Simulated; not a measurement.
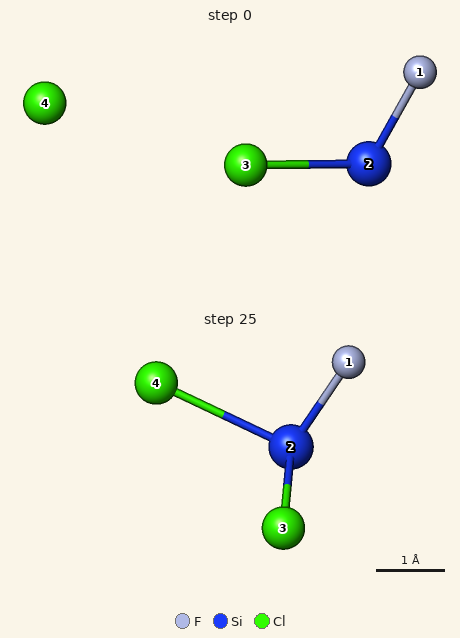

The structure of SiCl$_{2}$F (charge −1) before (top) and after (bottom) a relaxation, at one scale.

The picture is a ball-and-stick view, seen face on.

All numbers below come from an electronic-structure code, RKS PBE0-D4/def2-TZVPD. (force threshold 0.005 eV/Å; at most 200 steps)

Describe what moved and what it gained.

Answer. The atom that moves furthest after the best rigid fit is Cl4 (1.74 Å). By element the largest moves are Cl 1.74 Å, Si 1.20 Å, F 1.09 Å. Some distances before and after: Si2–Cl4 4.916 → 2.221 Å, Si2–Cl3 2.091 → 2.220 Å, F1–Si2 1.694 → 1.651 Å. New bonds form, among them: Si2–Cl4 (4.92 → 2.22 Å). Among the angles between lasting bonds that change: F1–Si2–Cl3 102.2° → 96.7°. The energy falls by 200.0 kJ/mol in 23 accepted moves (25 points after the start). Largest force component: 1.7 eV/Å at the start, 0.005 eV/Å at the end. The line search rejected the trial steps at points 8, 21 of the run, counted from 0.

Limits of the set-up: the start holds two separate molecules, 3.2 Å apart at their closest, whose relative position is a soft coordinate.

Run time: the PBE0-D4/def2-TZVPD run behind this (4 atoms in its input) took 1.7 min of wall time on 2 threads of Arm Neoverse V2. Launch command: `dft run in.yaml --threads 2 --pin off --events-out ev --progress --plain --max-ram 4352MiB`. The host was shared, so the time is rough. The program was a development build.
